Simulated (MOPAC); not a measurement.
Geometry relaxation, with input and output: BSiCl3F2

- system: BSiCl3F2, SMILES FB(F)[Si](Cl)(Cl)Cl
- method: MNDO, closed shell (MOPAC 23.2.5)

The atoms were displaced at random from an optimised geometry.

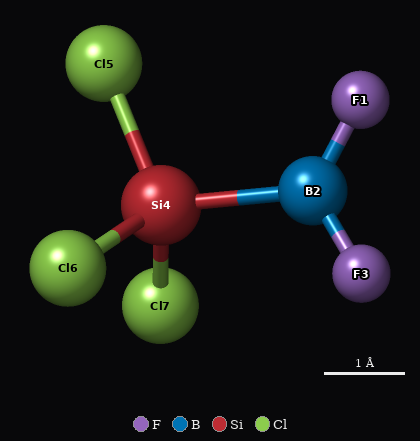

Figure 1. The starting structure (ball-and-stick view, seen at a tilt; atoms are numbered from 1 in the order of the input). Bond lengths as drawn: B–F 1.29 to 1.30 Å, B–Si 2.05 Å and Cl–Si 2.01 to 2.04 Å.

### Key numbers

```csv
quantity,value
outcome,converged
total energy,−80.417620 hartree
dispersion energy,0.000000 hartree
heat of formation,−286.06 kcal/mol
basis functions,28
largest force,0.000 eV/Å
HOMO,−12.97 eV
LUMO,−1.96 eV
dipole moment,0.74 D
hardware,"1 thread of Arm Neoverse N1, 16 GiB of memory available, shared host"
peak memory,0.073 GiB
```

MOPAC's energies along a path are heats of formation.

### The input (bcl3f2si.mop)
```
MNDO CYCLES=300 PRECISE BONDS DISP GNORM=0.05 SINGLET THREADS=1 AUX(PRECISION=6)
BCl3F2Si charge 0

F      1.517566    -1.530523     0.654592
B      0.294796    -1.116831     0.558778
F     -0.664274    -1.829167     1.075496
Si    -0.147644     0.657849    -0.356078
Cl     1.531354     1.582766    -0.961275
Cl    -1.167393     1.850158     0.946194
Cl    -1.338592     0.300288    -1.961297
```

Command:
```bash
mopac bcl3f2si.mop
```

### The program's output
```
MOPAC v23.2.5
MNDO CALCULATION RESULTS

 *  MNDO       - The MNDO Hamiltonian to be used
 *  SINGLET    - SPIN STATE DEFINED AS A SINGLET
 *  PRECISE    - TIGHTER CRITERIA TO BE USED
 *  THREADS=1  - MULTI-THREADING NOT USED
 *  CYCLES=    - DO A MAXIMUM OF 300 STEPS
 *  GNORM      - EXIT WHEN GRADIENT NORM DROPS BELOW 0.050
 *  AUX        - OUTPUT AUXILIARY INFORMATION
 *  DISP       - PRINT DISPERSION AND HYDROGEN BOND ENERGIES
 *  BONDS      - FINAL BOND-ORDER MATRIX TO BE PRINTED
MNDO CYCLES=300 PRECISE BONDS DISP GNORM=0.05 SINGLET THREADS=1 AUX(PRECISION=6)
 BCl3F2Si charge 0

   ATOM   CHEMICAL          X               Y               Z
  NUMBER   SYMBOL      (ANGSTROMS)     (ANGSTROMS)     (ANGSTROMS)

     1       F          1.51756600  *  -1.53052300  *   0.65459200  *
     2       B          0.29479600  *  -1.11683100  *   0.55877800  *
     3       F         -0.66427400  *  -1.82916700  *   1.07549600  *
     4      Si         -0.14764400  *   0.65784900  *  -0.35607800  *
     5      Cl          1.53135400  *   1.58276600  *  -0.96127500  *
     6      Cl         -1.16739300  *   1.85015800  *   0.94619400  *
     7      Cl         -1.33859200  *   0.30028800  *  -1.96129700  *

          CARTESIAN COORDINATES

    NO.       ATOM           X           Y           Z

     1         F          1.5176     -1.5305      0.6546
     2         B          0.2948     -1.1168      0.5588
     3         F         -0.6643     -1.8292      1.0755
     4        Si         -0.1476      0.6578     -0.3561
     5        Cl          1.5314      1.5828     -0.9613
     6        Cl         -1.1674      1.8502      0.9462
     7        Cl         -1.3386      0.3003     -1.9613

           Empirical Formula: F2 B Si Cl3  =     7 atoms

      MOLECULAR POINT GROUP   :   C1

 SINGLET STATE CALCULATION

      RHF CALCULATION, NO. OF DOUBLY OCCUPIED LEVELS = 21

          Geometry optimization using EF

          DIAGONAL MATRIX USED AS START HESSIAN
```

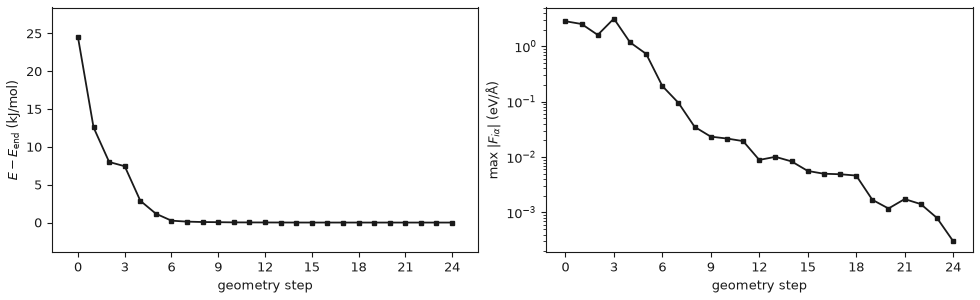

Figure 2. Progress of the relaxation, step by step (steps are counted from 0).

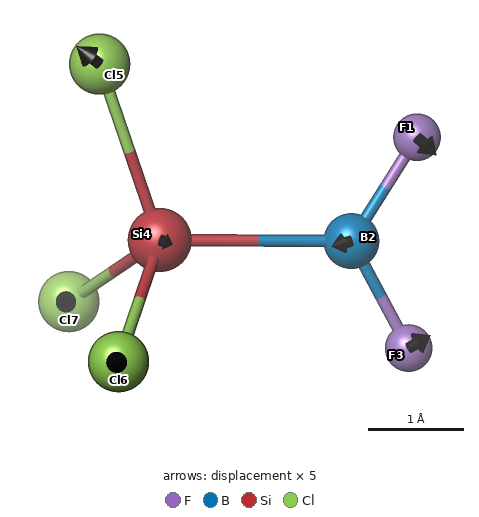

Figure 3. The starting structure with the displacements as black arrows, magnified 5 times (ball-and-stick view, seen at a tilt). The two geometries are laid on each other by the best rigid fit. Cl5 moves most after the best rigid fit: 0.065 Å. Largest moves by element: Cl 0.065 Å, F 0.058 Å, B 0.046 Å, Si 0.030 Å. Among the contacts that change: Si4–Cl5 2.010 → 2.084 Å, B2–Si4 2.045 → 1.973 Å, Si4–Cl7 2.031 → 2.085 Å, Si4–Cl6 2.039 → 2.084 Å. Among the angles that change: F1–B2–F3 119.5° → 111.3°, F3–B2–Si4 119.5° → 123.9°, F1–B2–Si4 121.0° → 124.8°. Over 24 geometry steps the energy falls by 24.5 kJ/mol. Largest force component: 2.9 eV/Å at the start, 0.0003 eV/Å at the end. (Atoms are counted from 1 in the order of the input.)

```
 CYCLE:     1 TIME:   0.008 TIME LEFT:  2.00D  GRAD.:   115.933 HEAT: -280.1987
 CYCLE:     2 TIME:   0.000 TIME LEFT:  2.00D  GRAD.:   108.708 HEAT: -283.0497
 CYCLE:     3 TIME:   0.008 TIME LEFT:  2.00D  GRAD.:    81.617 HEAT: -284.1424
 CYCLE:     4 TIME:   0.000 TIME LEFT:  2.00D  GRAD.:   101.935 HEAT: -284.2767
 CYCLE:     5 TIME:   0.008 TIME LEFT:  2.00D  GRAD.:    45.651 HEAT: -285.3674
 CYCLE:     6 TIME:   0.000 TIME LEFT:  2.00D  GRAD.:    21.650 HEAT: -285.7770
 CYCLE:     7 TIME:   0.008 TIME LEFT:  2.00D  GRAD.:     8.653 HEAT: -285.9968
 CYCLE:     8 TIME:   0.000 TIME LEFT:  2.00D  GRAD.:     4.529 HEAT: -286.0270
 CYCLE:     9 TIME:   0.008 TIME LEFT:  2.00D  GRAD.:     1.706 HEAT: -286.0396
 CYCLE:    10 TIME:   0.000 TIME LEFT:  2.00D  GRAD.:     1.241 HEAT: -286.0446
 CYCLE:    11 TIME:   0.008 TIME LEFT:  2.00D  GRAD.:     1.261 HEAT: -286.0508
 CYCLE:    12 TIME:   0.000 TIME LEFT:  2.00D  GRAD.:     0.874 HEAT: -286.0524
 CYCLE:    13 TIME:   0.008 TIME LEFT:  2.00D  GRAD.:     0.581 HEAT: -286.0535
 CYCLE:    14 TIME:   0.000 TIME LEFT:  2.00D  GRAD.:     0.602 HEAT: -286.0546
 CYCLE:    15 TIME:   0.008 TIME LEFT:  2.00D  GRAD.:     0.508 HEAT: -286.0556
 CYCLE:    16 TIME:   0.000 TIME LEFT:  2.00D  GRAD.:     0.286 HEAT: -286.0559
 CYCLE:    17 TIME:   0.000 TIME LEFT:  2.00D  GRAD.:     0.225 HEAT: -286.0560
 CYCLE:    18 TIME:   0.008 TIME LEFT:  2.00D  GRAD.:     0.273 HEAT: -286.0562
 CYCLE:    19 TIME:   0.000 TIME LEFT:  2.00D  GRAD.:     0.245 HEAT: -286.0563
 CYCLE:    20 TIME:   0.008 TIME LEFT:  2.00D  GRAD.:     0.090 HEAT: -286.0563
 CYCLE:    21 TIME:   0.000 TIME LEFT:  2.00D  GRAD.:     0.068 HEAT: -286.0564
 CYCLE:    22 TIME:   0.000 TIME LEFT:  2.00D  GRAD.:     0.099 HEAT: -286.0564
 CYCLE:    23 TIME:   0.008 TIME LEFT:  2.00D  GRAD.:     0.076 HEAT: -286.0564
 CYCLE:    24 TIME:   0.000 TIME LEFT:  2.00D  GRAD.:     0.051 HEAT: -286.0564
 CYCLE:    25 TIME:   0.008 TIME LEFT:  2.00D  GRAD.:     0.014 HEAT: -286.0564

     GRADIENT =  0.01428 IS LESS THAN CUTOFF =  0.05000

 -------------------------------------------------------------------------------
 MNDO CYCLES=300 PRECISE BONDS DISP GNORM=0.05 SINGLET THREADS=1 AUX(PRECISION=6)
 BCl3F2Si charge 0

     GEOMETRY OPTIMISED USING EIGENVECTOR FOLLOWING (EF).
     SCF FIELD WAS ACHIEVED

                              MNDO CALCULATION

          FINAL HEAT OF FORMATION =       -286.05641 KCAL/MOL =   -1196.86003 KJ/MOL

          TOTAL ENERGY            =     -50462.81872 KCAL/MOL = ELECTRONIC ENERGY + CORE-CORE REPULSION
          ENERGY OF ATOMS         =      50176.76231 KCAL/MOL
                              SUM =       -286.05641 KCAL/MOL
          DISPERSION ENERGY       =          0.00000 KCAL/MOL
                              SUM =       -286.05641 KCAL/MOL = FINAL HEAT OF FORMATION

          TOTAL ENERGY            =      -2188.27493 EV
          ELECTRONIC ENERGY       =      -5582.24310 EV
          CORE-CORE REPULSION     =       3393.96817 EV
          COSMO AREA              =        160.68 SQUARE ANGSTROMS
          COSMO VOLUME            =        160.00 CUBIC ANGSTROMS

          GRADIENT NORM           =          0.01428          =       0.00540 PER ATOM
          IONIZATION POTENTIAL    =         12.974704 EV
          HOMO LUMO ENERGIES (EV) =        -12.975 -1.957
          NO. OF FILLED LEVELS    =         21
          MOLECULAR WEIGHT        =        183.2513         POINT GROUP:  Cs

          MOLECULAR DIMENSIONS (Angstroms)

            Atom       Atom       Distance
           Cl     5    F     3     4.62455
            F     1   Cl     6     4.19172
            F     1   Cl     7     3.08167

          SCF CALCULATIONS        =         28

          WALL-CLOCK TIME         =      0.109 SECONDS
          COMPUTATION TIME        =      0.075 SECONDS

   ATOM   CHEMICAL          X               Y               Z
  NUMBER   SYMBOL      (ANGSTROMS)     (ANGSTROMS)     (ANGSTROMS)

     1       F          1.48715484  *  -1.57474549  *   0.68449058  *
     2       B          0.27316107  *  -1.07877452  *   0.54814155  *
     3       F         -0.63259456  *  -1.87510424  *   1.08177060  *
     4      Si         -0.15116376  *   0.63109293  *  -0.33968902  *
     5      Cl          1.55814017  *   1.63433890  *  -0.98484844  *
     6      Cl         -1.16490487  *   1.88735934  *   0.97909827  *
     7      Cl         -1.35371542  *   0.28031381  *  -2.00582158  *

                             CARTESIAN COORDINATES

   1    F        1.487154843    -1.574745486     0.684490584
   2    B        0.273161070    -1.078774520     0.548141551
   3    F       -0.632594565    -1.875104236     1.081770597
   4   Si       -0.151163763     0.631092927    -0.339689015
   5   Cl        1.558140165     1.634338901    -0.984848442
   6   Cl       -1.164904871     1.887359338     0.979098269
   7   Cl       -1.353715420     0.280313809    -2.005821582

           Empirical Formula: F2 B Si Cl3  =     7 atoms

      MOLECULAR POINT GROUP   :   Cs

                  EIGENVALUES
 -49.19801 -46.13835 -27.71623 -25.74093 -25.71926 -22.54678 -20.43932 -19.10944
 -18.73691 -18.17125 -16.40330 -16.28102 -15.94750 -15.89105 -14.93719 -14.01855
 -14.00038 -13.70667 -13.66870 -13.66446 -12.97470  -1.95709  -1.58811  -1.41485
  -1.33846   0.19433   5.27627   5.73815

              NET ATOMIC CHARGES AND DIPOLE CONTRIBUTIONS

  ATOM NO.   TYPE          CHARGE      No. of ELECS.   s-Pop       p-Pop
    1          F          -0.169815        7.1698     1.83014     5.33967
    2          B           0.016997        2.9830     1.21605     1.76696
    3          F          -0.170245        7.1702     1.83029     5.33995
    4         Si           1.521300        2.4787     1.03123     1.44747
    5         Cl          -0.397399        7.3974     1.98667     5.41073
    6         Cl          -0.400253        7.4003     1.98671     5.41354
    7         Cl          -0.400585        7.4006     1.98672     5.41387
 DIPOLE           X         Y         Z       TOTAL
 POINT-CHG.     0.092     0.054    -0.023     0.109
 HYBRID         0.149    -0.675     0.350     0.775
 SUM            0.241    -0.621     0.327     0.742

          ATOMIC ORBITAL ELECTRON POPULATIONS

     Atom    s        px        py        pz
    1  F   1.83014   1.61885   1.87420   1.84663
    2  B   1.21605   0.57951   0.71863   0.46882
    3  F   1.83029   1.76371   1.78849   1.78775
    4 Si   1.03123   0.47040   0.49658   0.48049
    5 Cl   1.98667   1.62107   1.85960   1.93006
    6 Cl   1.98671   1.85610   1.79225   1.76520
    7 Cl   1.98672   1.80519   1.96536   1.64332

          BONDING CONTRIBUTION OF EACH M.O.

  0.9502  0.8549  0.6782  0.1170  0.1148  0.7463  0.7625  0.7200  0.9172  0.7063
  0.2312  0.3659  1.2414  1.2309  0.4718  0.0767  0.0897  0.1641  0.1660  0.1534
  0.7697 -2.4543 -1.4520 -1.4240 -1.5304 -1.2459 -1.7935 -1.6281

            (VALENCIES)   BOND ORDERS

     1  F     (1.264)     2  B 1.153     3  F 0.076     4 Si 0.028

     2  B     (3.155)     1  F 1.153     3  F 1.152     4 Si 0.759     7 Cl 0.031     6 Cl 0.031     5 Cl 0.029

     3  F     (1.264)     2  B 1.152     1  F 0.076     4 Si 0.028

     4 Si     (3.193)     5 Cl 0.796     6 Cl 0.791     7 Cl 0.791     2  B 0.759     1  F 0.028     3  F 0.028

     5 Cl     (0.886)     4 Si 0.796     6 Cl 0.029     7 Cl 0.029     2  B 0.029

     6 Cl     (0.883)     4 Si 0.791     2  B 0.031     5 Cl 0.029     7 Cl 0.027

     7 Cl     (0.883)     4 Si 0.791     2  B 0.031     5 Cl 0.029     6 Cl 0.027

 *                    *
 * JOB ENDED NORMALLY *
 *                    *

 TOTAL JOB TIME:             0.11 SECONDS

 == MOPAC DONE ==
```

### Trajectory as extended XYZ (Å, eV, eV/Å), 14 of the 25 frames kept, from step=0 to step=24
```
7
Properties=species:S:1:pos:R:3:forces:R:3 step=0 energy=-12.15056
F     1.5176   -1.5305    0.6546    0.9992  -1.2228   0.5313
B     0.2948   -1.1168    0.5588   -1.0822   2.8553  -1.3487
F    -0.6643   -1.8292    1.0755   -0.0554  -1.1674   0.6193
Si   -0.1476    0.6578   -0.3561   -0.0642  -1.7462   1.0512
Cl    1.5314    1.5828   -0.9613    1.3586   0.8387  -0.5133
Cl   -1.1674    1.8502    0.9462   -0.4637   0.6503   0.6717
Cl   -1.3386    0.3003   -1.9613   -0.6923  -0.2080  -1.0114
7
Properties=species:S:1:pos:R:3:forces:R:3 step=2 energy=-12.32158
F     1.5031   -1.5579    0.6808   -0.3236  -0.1454   0.1628
B     0.2758   -1.0758    0.5640    1.6168   1.1239  -0.9119
F    -0.6365   -1.8362    1.0610   -1.2754  -1.6022   1.0279
Si   -0.1513    0.5981   -0.3123   -0.1240   1.0377  -0.7750
Cl    1.5666    1.6164   -0.9984   -0.3867  -0.2154   0.1989
Cl   -1.1801    1.8820    0.9973    0.1859  -0.2260  -0.2130
Cl   -1.3571    0.2905   -2.0257    0.3070   0.0274   0.5103
7
Properties=species:S:1:pos:R:3:forces:R:3 step=4 energy=-12.37470
F     1.5032   -1.5761    0.6971   -1.1868   0.5081  -0.1764
B     0.2757   -1.0685    0.5422    0.7799  -0.5678   0.2774
F    -0.6345   -1.8630    1.0807    0.3123   0.2209  -0.1769
Si   -0.1559    0.6520   -0.3533    0.1869  -0.6173   0.3352
Cl    1.5580    1.6122   -0.9856    0.3078   0.2444  -0.1281
Cl   -1.1720    1.8640    0.9757   -0.1588   0.2688   0.2253
Cl   -1.3541    0.2937   -1.9947   -0.2415  -0.0570  -0.3565
7
Properties=species:S:1:pos:R:3:forces:R:3 step=6 energy=-12.40199
F     1.4921   -1.5685    0.6909    0.0368  -0.0290   0.0227
B     0.2796   -1.0723    0.5506    0.0399   0.0793  -0.0920
F    -0.6311   -1.8618    1.0792   -0.1016  -0.1666   0.1090
Si   -0.1525    0.6269   -0.3400   -0.0271   0.1928  -0.0229
Cl    1.5643    1.6194   -0.9926   -0.0659  -0.0011   0.0340
Cl   -1.1762    1.8770    0.9892    0.0902  -0.0706  -0.1049
Cl   -1.3558    0.2915   -2.0121    0.0277  -0.0048   0.0542
7
Properties=species:S:1:pos:R:3:forces:R:3 step=7 energy=-12.40331
F     1.4918   -1.5702    0.6910   -0.0174   0.0083  -0.0100
B     0.2790   -1.0739    0.5472   -0.0695  -0.0142   0.0272
F    -0.6308   -1.8658    1.0829    0.0507   0.0080  -0.0203
Si   -0.1531    0.6349   -0.3431    0.0473  -0.0955   0.0587
Cl    1.5626    1.6194   -0.9899    0.0346   0.0617  -0.0096
Cl   -1.1742    1.8742    0.9825    0.0004   0.0492   0.0186
Cl   -1.3551    0.2922   -2.0062   -0.0462  -0.0176  -0.0647
7
Properties=species:S:1:pos:R:3:forces:R:3 step=9 energy=-12.40407
F     1.4906   -1.5703    0.6891    0.0004   0.0010  -0.0010
B     0.2770   -1.0748    0.5491   -0.0151  -0.0078  -0.0042
F    -0.6300   -1.8684    1.0842   -0.0025  -0.0235   0.0101
Si   -0.1521    0.6312   -0.3414    0.0069   0.0100  -0.0102
Cl    1.5632    1.6231   -0.9893   -0.0176   0.0181   0.0110
Cl   -1.1731    1.8772    0.9824    0.0225   0.0108  -0.0122
Cl   -1.3564    0.2912   -2.0088    0.0056  -0.0087   0.0065
7
Properties=species:S:1:pos:R:3:forces:R:3 step=11 energy=-12.40441
F     1.4888   -1.5713    0.6855    0.0060  -0.0057  -0.0008
B     0.2735   -1.0784    0.5491    0.0114   0.0038  -0.0041
F    -0.6292   -1.8744    1.0877   -0.0140  -0.0036  -0.0011
Si   -0.1511    0.6297   -0.3418   -0.0061   0.0113  -0.0040
Cl    1.5621    1.6291   -0.9853   -0.0195  -0.0031   0.0066
Cl   -1.1694    1.8818    0.9777    0.0111   0.0066   0.0010
Cl   -1.3572    0.2891   -2.0078    0.0110  -0.0093   0.0024
7
Properties=species:S:1:pos:R:3:forces:R:3 step=13 energy=-12.40450
F     1.4886   -1.5725    0.6839   -0.0031  -0.0042  -0.0011
B     0.2733   -1.0793    0.5484    0.0011   0.0017   0.0033
F    -0.6297   -1.8757    1.0867    0.0025   0.0080  -0.0091
Si   -0.1517    0.6300   -0.3414   -0.0011  -0.0081   0.0101
Cl    1.5600    1.6310   -0.9830    0.0008   0.0033  -0.0041
Cl   -1.1669    1.8852    0.9766   -0.0011   0.0076   0.0094
Cl   -1.3563    0.2859   -2.0069    0.0010  -0.0082  -0.0085
7
Properties=species:S:1:pos:R:3:forces:R:3 step=15 energy=-12.40456
F     1.4884   -1.5739    0.6834   -0.0035   0.0007  -0.0010
B     0.2738   -1.0791    0.5481   -0.0037  -0.0006   0.0013
F    -0.6306   -1.8756    1.0839    0.0009   0.0011  -0.0019
Si   -0.1526    0.6303   -0.3402    0.0056  -0.0008   0.0030
Cl    1.5584    1.6321   -0.9826    0.0029   0.0034  -0.0051
Cl   -1.1654    1.8881    0.9777   -0.0029  -0.0008   0.0034
Cl   -1.3550    0.2825   -2.0069    0.0008  -0.0031   0.0002
7
Properties=species:S:1:pos:R:3:forces:R:3 step=17 energy=-12.40457
F     1.4880   -1.5742    0.6837    0.0000   0.0013  -0.0004
B     0.2736   -1.0788    0.5482   -0.0002   0.0001  -0.0014
F    -0.6312   -1.8756    1.0827   -0.0046  -0.0026   0.0022
Si   -0.1523    0.6307   -0.3396    0.0040   0.0049  -0.0031
Cl    1.5584    1.6326   -0.9837   -0.0026   0.0008  -0.0008
Cl   -1.1655    1.8883    0.9785    0.0008  -0.0036  -0.0013
Cl   -1.3543    0.2815   -2.0066    0.0026  -0.0008   0.0048
7
Properties=species:S:1:pos:R:3:forces:R:3 step=18 energy=-12.40457
F     1.4876   -1.5743    0.6838    0.0010   0.0006   0.0001
B     0.2734   -1.0788    0.5482    0.0012   0.0005  -0.0015
F    -0.6316   -1.8757    1.0821   -0.0047  -0.0020   0.0022
Si   -0.1519    0.6310   -0.3393    0.0019   0.0038  -0.0035
Cl    1.5584    1.6330   -0.9843   -0.0032   0.0003   0.0009
Cl   -1.1656    1.8882    0.9788    0.0021  -0.0033  -0.0019
Cl   -1.3539    0.2809   -2.0062    0.0017   0.0000   0.0037
7
Properties=species:S:1:pos:R:3:forces:R:3 step=20 energy=-12.40458
F     1.4873   -1.5744    0.6838    0.0001  -0.0004   0.0007
B     0.2731   -1.0788    0.5482    0.0006   0.0001  -0.0001
F    -0.6321   -1.8758    1.0818   -0.0008   0.0011   0.0001
Si   -0.1515    0.6312   -0.3393    0.0002  -0.0007  -0.0005
Cl    1.5583    1.6335   -0.9847   -0.0005   0.0011   0.0005
Cl   -1.1654    1.8881    0.9788    0.0012  -0.0011  -0.0001
Cl   -1.3536    0.2805   -2.0057   -0.0007  -0.0001  -0.0006
7
Properties=species:S:1:pos:R:3:forces:R:3 step=22 energy=-12.40458
F     1.4873   -1.5745    0.6841   -0.0008  -0.0004   0.0002
B     0.2732   -1.0789    0.5481   -0.0006   0.0002   0.0006
F    -0.6322   -1.8754    1.0820    0.0007   0.0009  -0.0007
Si   -0.1514    0.6311   -0.3396    0.0004  -0.0014   0.0008
Cl    1.5582    1.6339   -0.9845    0.0008   0.0011  -0.0008
Cl   -1.1651    1.8877    0.9788   -0.0002  -0.0001   0.0008
Cl   -1.3538    0.2805   -2.0058   -0.0005  -0.0003  -0.0010
7
Properties=species:S:1:pos:R:3:forces:R:3 step=24 energy=-12.40458
F     1.4872   -1.5747    0.6845    0.0001   0.0001   0.0000
B     0.2732   -1.0788    0.5481   -0.0002  -0.0001   0.0000
F    -0.6326   -1.8751    1.0818    0.0000  -0.0001   0.0002
Si   -0.1512    0.6311   -0.3397   -0.0001  -0.0001   0.0000
Cl    1.5581    1.6343   -0.9848   -0.0003   0.0000  -0.0001
Cl   -1.1649    1.8874    0.9791    0.0001  -0.0001   0.0000
Cl   -1.3537    0.2803   -2.0058    0.0003   0.0002  -0.0001
```

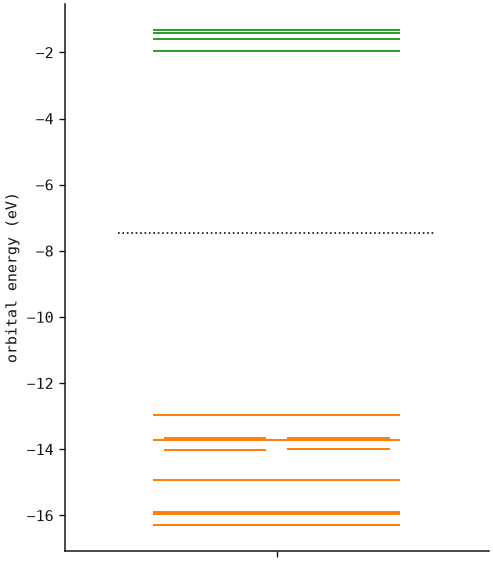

Figure 4. Orbital energies near the frontier; the dotted line parts filled from empty levels, and levels within 0.02 eV of each other stand side by side. Highest filled −12.97 eV, lowest empty −1.96 eV, 11.01 eV apart.
